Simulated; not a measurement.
# C₂H₆NSi+: two torsions

A grid of calculations on C2H6NSi, SMILES [CH2+][SiH]=CN, charge +1, to see where the energy is lowest and how it rises around there.

Computed with an electronic-structure code. Level: RKS PBE-D4/def2-SVP.

**1. Where the work starts**

10 atoms, charge 1, spin multiplicity 1.

Atoms are counted from 1 here; the program's logs count them from 0.

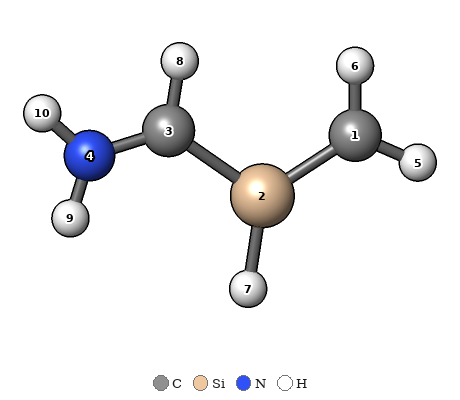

Start geometry, drawn with carbon grey, silicon light orange, nitrogen blue, hydrogen white; atoms are numbered from 1 in the order of the file.

As a file:

```
C    -0.24527    2.01262   -0.81719
Si    0.20947    0.33998   -0.91145
C    -0.08700   -0.56724    0.67991
N     0.15476   -1.82519    0.96105
H    -0.13985    2.71796   -1.65896
H    -0.66392    2.44035    0.10970
H     0.78571   -0.43426   -2.04014
H    -0.52439    0.01825    1.51185
H     0.56103   -2.47886    0.27740
H    -0.05053   -2.22360    1.88783
```

This geometry comes from a loose relaxation at PBE in a small basis, which is not shown.

**2. The minimum at this level**

The input, input.yaml:

```yaml
crystal:
  periodic: [false, false, false]
  atoms:
    - { symbol: C, position_ang: [-0.245268, 2.012621, -0.817189] }
    - { symbol: Si, position_ang: [0.209475, 0.33998, -0.911454] }
    - { symbol: C, position_ang: [-0.087002, -0.567244, 0.679913] }
    - { symbol: "N", position_ang: [0.154764, -1.825185, 0.961055] }
    - { symbol: H, position_ang: [-0.139853, 2.717958, -1.658964] }
    - { symbol: H, position_ang: [-0.663921, 2.440353, 0.109698] }
    - { symbol: H, position_ang: [0.785708, -0.434259, -2.04014] }
    - { symbol: H, position_ang: [-0.524393, 0.018249, 1.511855] }
    - { symbol: H, position_ang: [0.561028, -2.47886, 0.277397] }
    - { symbol: H, position_ang: [-0.050528, -2.223601, 1.887829] }
total_charge: 1
basis:
  gaussian: { orbitals: def2-SVP }
hamiltonian:
  xc: pbe
  dispersion: d4
output:
  forces: true
relax:
  f_tol: 0.003
  max_steps: 120
```

Run with:

```sh
$ dft run input.yaml --threads 1 --pin off --max-ram 2560MiB --backend cpu --events-out ev --progress --plain --runs-dir out
```

What it wrote:

```text
Warning: RAYON_NUM_THREADS=1 ignored (pool sized by the plan → 1); use --threads N
The last accepted step is kept in <dir> (removed where the run ends without a failure and the disk answers)
Engine: dft, x86_64-unknown-linux-gnu
Functional definition: PBE
  parameter kappa = 0.804
  parameter beta = 0.06672455060314922
  exchange = pbe_x(kappa = kappa, mu = beta*pi^2/3)
  correlation = pbe_c(beta = beta)
1032 factors; their error is unknown
mean field evaluation 1: about -11496.5942 eV, gradient 8.9e1 eV
mean field evaluation 2: about -11458.5077 eV, gradient 1.3e2 eV
mean field evaluation 4: about -11506.0360 eV, gradient 5.4e1 eV
mean field evaluation 8: about -11516.8806 eV, gradient 5.4e-1 eV
mean field evaluation 16: about -11516.8193 eV, gradient 4.4e-4 eV
mean field -11516.81927287 eV, -423.2353018976 hartree, gradient 1.0e-5 eV, S^2 0.000000; 0 other end points of the search recorded, 0 dependent functions left out
the calculation of the forces begins
reference -11516.81930572 eV, -423.2353031049 hartree; 19, 19 occupied and 71, 71 virtual orbitals, 1032 factors
relax step   1: F+E_penalty+E_count = -11516.98243053 eV  Δ(F+E_penalty+E_count) = +0.000e0 eV  max|allowed force component| = 2.949e-2 eV/Å  Δτ_max = 0.0000 Å  (30 SCF iters, accepted)
these checks for a lower state are left out or cut short: starts, cluster_reference, orbital_swaps, neighbouring_geometries, increment
1032 factors; their error is unknown
mean field -11516.81936026 eV, -423.2353051090 hartree, gradient 1.3e-5 eV, S^2 0.000000; 0 other end points of the search recorded, 0 dependent functions left out
the calculation of the forces begins
reference -11516.81939311 eV, -423.2353063161 hartree; 19, 19 occupied and 71, 71 virtual orbitals, 1032 factors
relax step   2: F+E_penalty+E_count = -11516.98250996 eV  Δ(F+E_penalty+E_count) = -7.942e-5 eV  max|allowed force component| = 1.642e-2 eV/Å  Δτ_max = 0.0080 Å  (33 SCF iters, accepted)
these checks for a lower state are left out or cut short: starts, cluster_reference, orbital_swaps, neighbouring_geometries, increment
1032 factors; their error is unknown
mean field evaluation 32: about -11516.8194 eV, gradient 1.3e-5 eV
mean field -11516.81940014 eV, -423.2353065744 hartree, gradient 1.3e-5 eV, S^2 0.000000; 0 other end points of the search recorded, 0 dependent functions left out
the calculation of the forces begins
reference -11516.81943298 eV, -423.2353077815 hartree; 19, 19 occupied and 71, 71 virtual orbitals, 1032 factors
relax step   3: F+E_penalty+E_count = -11516.98254273 eV  Δ(F+E_penalty+E_count) = -3.277e-5 eV  max|allowed force component| = 9.495e-3 eV/Å  Δτ_max = 0.0051 Å  (33 SCF iters, accepted)
these checks for a lower state are left out or cut short: starts, cluster_reference, orbital_swaps, neighbouring_geometries, increment
1032 factors; their error is unknown
mean field -11516.81941200 eV, -423.2353070105 hartree, gradient 1.7e-5 eV, S^2 0.000000; 0 other end points of the search recorded, 0 dependent functions left out
the calculation of the forces begins
reference -11516.81944485 eV, -423.2353082175 hartree; 19, 19 occupied and 71, 71 virtual orbitals, 1032 factors
relax step   4: F+E_penalty+E_count = -11516.98255538 eV  Δ(F+E_penalty+E_count) = -1.265e-5 eV  max|allowed force component| = 6.169e-3 eV/Å  Δτ_max = 0.0021 Å  (24 SCF iters, accepted)
these checks for a lower state are left out or cut short: starts, cluster_reference, orbital_swaps, neighbouring_geometries, increment
1032 factors; their error is unknown
mean field -11516.81941468 eV, -423.2353071090 hartree, gradient 6.1e-5 eV, S^2 0.000000; 0 other end points of the search recorded, 0 dependent functions left out
the calculation of the forces begins
reference -11516.81944753 eV, -423.2353083160 hartree; 19, 19 occupied and 71, 71 virtual orbitals, 1032 factors
relax step   5: F+E_penalty+E_count = -11516.98255806 eV  Δ(F+E_penalty+E_count) = -2.677e-6 eV  max|allowed force component| = 3.139e-3 eV/Å  Δτ_max = 0.0005 Å  (20 SCF iters, accepted)
these checks for a lower state are left out or cut short: starts, cluster_reference, orbital_swaps, neighbouring_geometries, increment
1032 factors; their error is unknown
mean field -11516.81941914 eV, -423.2353072730 hartree, gradient 1.5e-5 eV, S^2 0.000000; 0 other end points of the search recorded, 0 dependent functions left out
the calculation of the forces begins
reference -11516.81945199 eV, -423.2353084799 hartree; 19, 19 occupied and 71, 71 virtual orbitals, 1032 factors
relax step   6: F+E_penalty+E_count = -11516.98255987 eV  Δ(F+E_penalty+E_count) = -1.809e-6 eV  max|allowed force component| = 1.037e-3 eV/Å  Δτ_max = 0.0007 Å  (22 SCF iters, accepted)
1032 factors; their error is unknown
mean field evaluation 64: about -11516.8194 eV, gradient 3.5e-3 eV
mean field -11516.81941914 eV, -423.2353072730 hartree, gradient 1.4e-5 eV, S^2 0.000000; 1 other end points of the search recorded, 0 dependent functions left out
the calculation of the forces begins
reference -11516.81945199 eV, -423.2353084799 hartree; 19, 19 occupied and 71, 71 virtual orbitals, 1032 factors
Total energy: -11516.98259271 eV, -423.2413037911 hartree
Atom 0 at    -0.247946     2.012804    -0.817326 Å, force    -0.000248    -0.000457     0.000516 eV/Å
Atom 1 at     0.215183     0.342057    -0.907873 Å, force    -0.000201     0.000799     0.000989 eV/Å
Atom 2 at    -0.081694    -0.566632     0.683166 Å, force    -0.000275     0.000752    -0.001037 eV/Å
Atom 3 at     0.151784    -1.826695     0.960245 Å, force     0.000434    -0.000717     0.000698 eV/Å
Atom 4 at    -0.146632     2.713569    -1.663156 Å, force     0.000224    -0.000197    -0.000105 eV/Å
Atom 5 at    -0.668734     2.442303     0.107717 Å, force    -0.000077     0.000556    -0.000216 eV/Å
Atom 6 at     0.793775    -0.432575    -2.036715 Å, force     0.000183    -0.000488    -0.000802 eV/Å
Atom 7 at    -0.512758     0.022578     1.515742 Å, force     0.000066    -0.000048     0.000089 eV/Å
Atom 8 at     0.551042    -2.479941     0.272276 Å, force    -0.000011    -0.000068     0.000027 eV/Å
Atom 9 at    -0.054010    -2.227457     1.885926 Å, force    -0.000096    -0.000132    -0.000159 eV/Å
Dipole moment:     0.025297    -0.657639     0.433454 e Å
```

Wall time 10 s (1 thread of AMD EPYC 9R14 (Zen 4), shared host); peak memory 0.14 GiB.

Along the way:

```tsv
step	energy from step 1 (eV)	largest force component (eV/Å)
1	0.0000	0.0295
2	-0.0001	0.0164
3	-0.0001	0.0095
4	-0.0001	0.0062
5	-0.0001	0.0031
6	-0.0001	0.0010
```

Close pairs (by a distance rule), those that changed most:

```tsv
bond	before (Å)	after (Å)	change (Å)
Si2–H7	1.485	1.486	+0.001
Si2–C3	1.856	1.856	+0.000
C3–N4	1.311	1.311	-0.000
C1–H5	1.103	1.103	-0.000
C1–Si2	1.736	1.736	+0.000
N4–H9	1.029	1.029	-0.000
C1–H6	1.103	1.103	-0.000
C3–H8	1.107	1.107	-0.000
```

**3. Setting up the map**

First coordinate, dihedral C1–Si2–C3–N4: 18 values from −180 to 160 °, periodic. Second coordinate, dihedral Si2–C3–N4–H9: 18 values from −180 to 160 °, periodic.

Nothing else is relaxed (all other coordinates rigid). Energies count from the relaxed molecule at the same level. Points are written as (first, second).

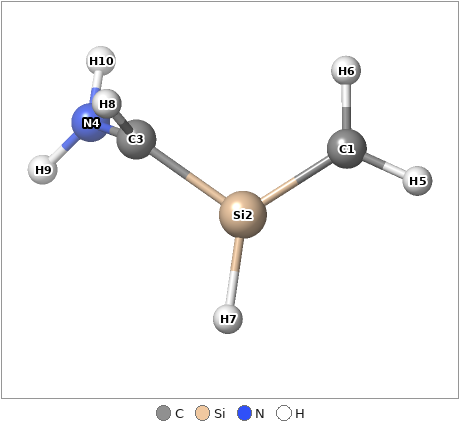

The geometry at (100°, 80°).

Below, 3 of the grid's runs; all are launched alike.

**4. Point (100°, 80°)**

The input, input.yaml:

```yaml
crystal:
  periodic: [false, false, false]
  atoms:
    - { symbol: C, position_ang: [-0.247946, 2.012804, -0.817326] }
    - { symbol: Si, position_ang: [0.215183, 0.342057, -0.907873] }
    - { symbol: C, position_ang: [-0.081694, -0.566632, 0.683166] }
    - { symbol: "N", position_ang: [-1.079115, -1.356896, 0.998884] }
    - { symbol: H, position_ang: [-0.146632, 2.713569, -1.663156] }
    - { symbol: H, position_ang: [-0.668734, 2.442303, 0.107717] }
    - { symbol: H, position_ang: [0.793775, -0.432575, -2.036715] }
    - { symbol: H, position_ang: [0.676805, -0.431298, 1.478484] }
    - { symbol: H, position_ang: [-1.12498, -2.339022, 0.694314] }
    - { symbol: H, position_ang: [-1.870861, -1.031809, 1.570988] }
total_charge: 1
basis:
  gaussian: { orbitals: def2-SVP }
hamiltonian:
  xc: pbe
  dispersion: d4
output:
  forces: true
```

Run with:

```sh
$ dft run input.yaml --threads 1 --pin off --max-ram 2560MiB --backend cpu --events-out ev --progress --plain --runs-dir out
```

What it wrote:

```text
Warning: RAYON_NUM_THREADS=1 ignored (pool sized by the plan → 1); use --threads N
[... 6 set-up lines as earlier in the session ...]
1032 factors; their error is unknown
mean field evaluation 1: about -11490.1507 eV, gradient 9.7e1 eV
mean field evaluation 2: about -11418.7946 eV, gradient 1.6e2 eV
mean field evaluation 4: about -11494.2015 eV, gradient 6.5e1 eV
mean field evaluation 8: about -11510.5104 eV, gradient 2.8e1 eV
mean field evaluation 16: about -11513.7807 eV, gradient 2.2e-1 eV
mean field evaluation 32: about -11513.4848 eV, gradient 2.6e-1 eV
mean field -11513.78089472 eV, -423.1236435599 hartree, gradient 5.6e-5 eV, S^2 0.000000; 2 other end points of the search recorded, 0 dependent functions left out
the calculation of the forces begins
reference -11513.78092903 eV, -423.1236448209 hartree; 19, 19 occupied and 71, 71 virtual orbitals, 1032 factors
Total energy: -11513.94479413 eV, -423.1296667524 hartree
Atom 0 at    -0.247946     2.012804    -0.817326 Å, force     0.715728     0.281452     0.622766 eV/Å
Atom 1 at     0.215183     0.342057    -0.907873 Å, force     0.934206    -0.456099    -0.984982 eV/Å
Atom 2 at    -0.081694    -0.566632     0.683166 Å, force     1.258604     0.368922    -0.561120 eV/Å
Atom 3 at    -1.079115    -1.356896     0.998884 Å, force    -1.578535    -1.969312     0.312943 eV/Å
Atom 4 at    -0.146632     2.713569    -1.663156 Å, force    -0.466953    -0.212229    -0.313284 eV/Å
Atom 5 at    -0.668734     2.442303     0.107717 Å, force     0.133429     0.045134     0.020005 eV/Å
Atom 6 at     0.793775    -0.432575    -2.036715 Å, force    -0.198900     0.074206    -0.286616 eV/Å
Atom 7 at     0.676805    -0.431298     1.478484 Å, force    -0.590808     2.090733     1.052882 eV/Å
Atom 8 at    -1.124980    -2.339022     0.694314 Å, force    -0.911599     0.234340    -1.281017 eV/Å
Atom 9 at    -1.870861    -1.031809     1.570988 Å, force     0.704828    -0.457147     1.418423 eV/Å
Dipole moment:    -0.220534    -0.471173     0.360359 e Å
```

Wall time 2.8 s (1 thread of AMD EPYC 9R14 (Zen 4), shared host); peak memory 0.17 GiB.

Energy on the map's scale: 293 kJ/mol.

[end of part 1 of 2]
